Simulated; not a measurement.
BF$_{2}$GaH$_{2}$ (SMILES F[BH][GaH][F])

Input file:

```
crystal:
  periodic: [false, false, false]
  atoms:
    - {symbol: F, position_ang: [1.026557, -1.493482, -1.136440]}
    - {symbol: B, position_ang: [0.899114, -0.264336, -0.672525]}
    - {symbol: Ga, position_ang: [-0.657351, 0.181538, 0.694213]}
    - {symbol: F, position_ang: [-2.064762, 0.903608, -0.097856]}
    - {symbol: H, position_ang: [1.697578, 0.540366, -1.075537]}
    - {symbol: H, position_ang: [-0.859136, 0.068304, 2.241846]}
basis:
  gaussian: {orbitals: def2-TZVPP}
hamiltonian: {xc: pbe0, dispersion: d4}
output: {orbitals: {seedname: orbitals}}
```

Launched as:

```sh
dft run in.yaml --threads 2 --pin off --events-out ev --progress --plain --max-ram 4352MiB
```

Geometry: PBE0-D4/def2-TZVP.

The calculation used RKS PBE0-D4/def2-TZVPP.

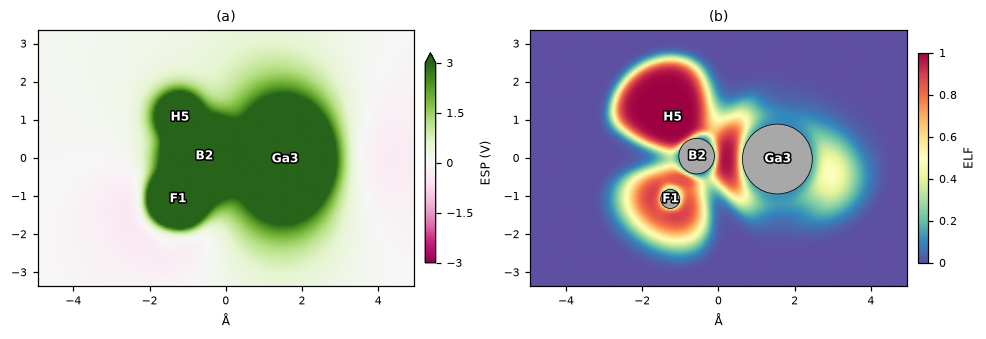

Figure 1. (a) electrostatic potential; (b) ELF on the plane of atoms F1, B2 and Ga3. Grey discs cover the atomic cores in the ELF map.

### What do the fields say about this system?

- Atoms in the plane: F, B, Ga and H.
- B–F (1.32 Å): the ELF peaks at about 0.85 between the atoms (a shared but strongly polarised pair).
- Ga–B (2.12 Å): the ELF peaks at about 1 in the valence shell of B, 0.8 Å from its nucleus, and is about 0.80 at the midpoint.
- B–H (1.20 Å): the ELF climbs to about 1 towards the hydrogen, as it does in any bond to H; a covalent bond by its length.
- The ELF also peaks beside F1, away from the bonds: lone-pair regions.
- In this plane, outside the dense part of the molecule, the potential is most negative (−0.4 V) near F1.

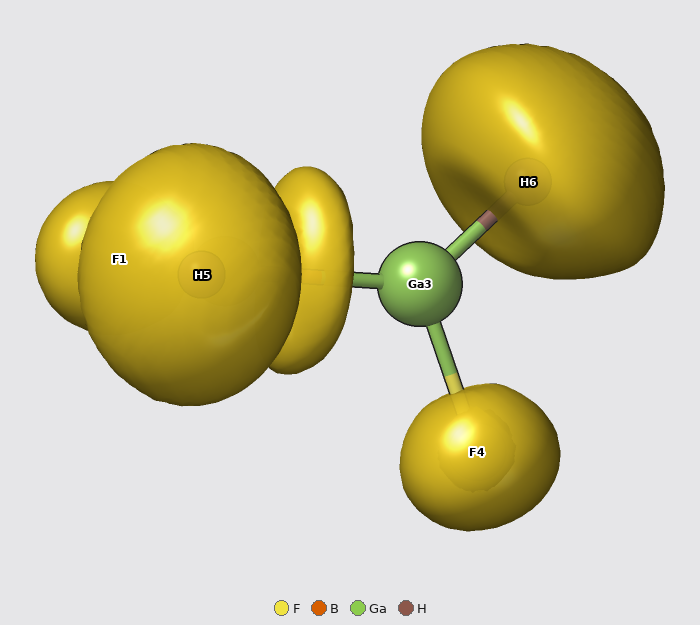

Figure 2. Isosurface of the ELF at 0.75 (yellow), seen at a tilt. Core shells and regions of very low density are left out.

### Where are the electrons localised?

At this value the surface marks out one region between bonded B–Ga atoms (shared pairs), two regions around hydrogen nuclei, one region on F in which the atom's valence shell and bonds are merged and one region wrapped around F (its valence shell).


 Ga–F (1.77 Å): the ELF peaks at about 0.80 in the valence shell of F, 0.5 Å from its nucleus, and is about 0.20 at the midpoint.

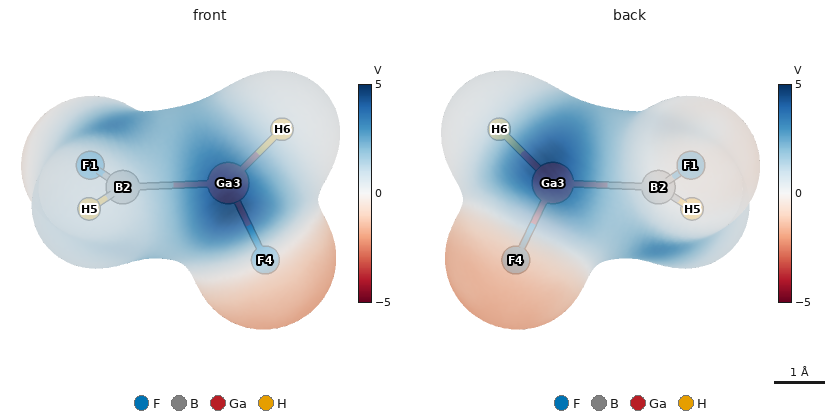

Figure 3. The molecular electrostatic potential painted on the density surface at 0.004 e/bohr³, seen from the front and from behind; red is negative and blue positive.

### Describe the electrostatic potential map.

The most negative region (about −1.7 V) lies over F4, the most positive (about +4.5 V) over Ga3.

Time and hardware: the PBE0-D4/def2-TZVPP single point behind this (6 atoms in its input) took 2.9 s (wall time) on 2 threads of Arm Neoverse V1. The host was shared, so the time is rough. The program was a development build.
